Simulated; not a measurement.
# Where Br sits on Ni(100)

Br atoms on one face of a Ni(100) slab of four planes, one for every four atoms of the outermost plane. The atoms were relaxed with PBE. Deeper planes are drawn paler.

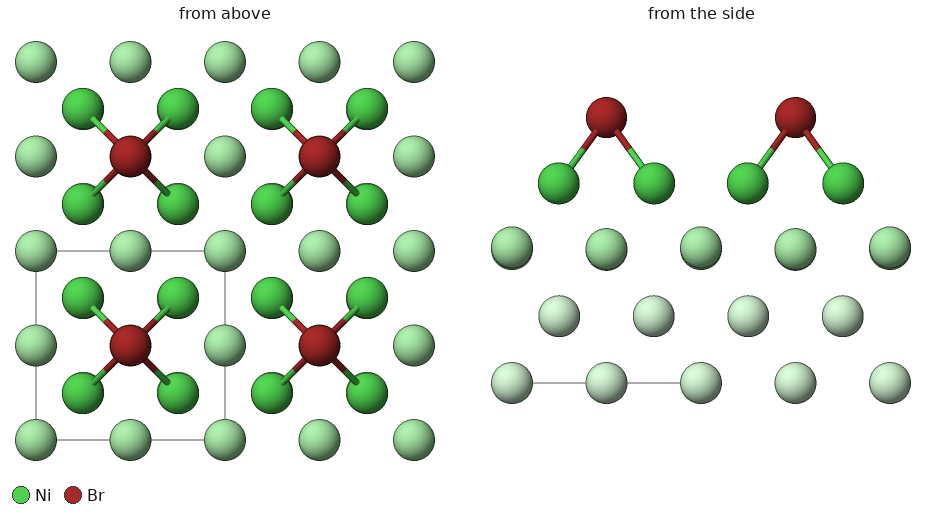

Each Br sits in a hollow between four atoms, 1.73 Å above the outermost plane of Ni, with Br–Ni distances of 2.48 Å. Whether another site would be lower in energy isn't told by this run.

The run (relaxation of atoms and DOS, PBE, spin-polarised, Ni16Br, 17 atoms, k-mesh 6×6×1, cutoff 420 eV) took 6.7 min on 4 threads of Arm Neoverse V1, shared host.
